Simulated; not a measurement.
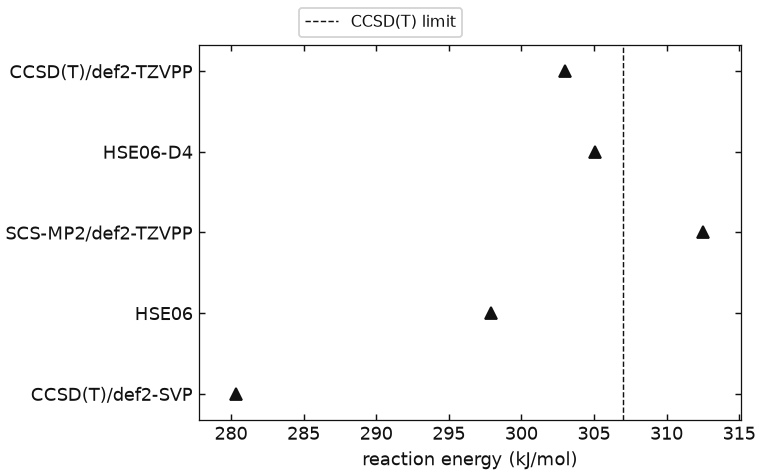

Electronic reaction energy of CH₇B₂FOSi (BBO[SiH](C)F) → CH₃FSi (C[Si]F) [singlet] + B₂H₄O (BBO) (SMILES in brackets) at several levels (functionals in def2-TZVPP unless a basis is named), isolated molecules at PBE0-D4 triple-zeta geometries, minima by their frequencies, no zero-point or thermal terms. The line is frozen-core CCSD(T) at the basis limit (MP2 extrapolated from triple and quadruple zeta, plus CCSD(T) less MP2 in a smaller set). No dispersion term is added to HSE06. The distance of CCSD(T)/def2-TZVPP, SCS-MP2/def2-TZVPP and CCSD(T)/def2-SVP to the limit includes basis error. The limit lies 4.0 kJ/mol from CCSD(T)/def2-TZVPP, so the line itself is uncertain by a part of that.

Question: What range do the values span, the line included?

Answer: From 280.4 kJ/mol (CCSD(T)/def2-SVP) to 312.5 kJ/mol (SCS-MP2/def2-TZVPP).

Question: Give the values.

Answer:
```tsv
level	kJ/mol	less CCSD(T) limit
CCSD(T)/def2-TZVPP	303.0	−4.0
HSE06-D4	305.1	−1.9
SCS-MP2/def2-TZVPP	312.5	5.5
HSE06	297.9	−9.1
CCSD(T)/def2-SVP	280.4	−26.6
CCSD(T) limit	307.0	0.0
```

Known limits of this run: one conformer of each flexible molecule.
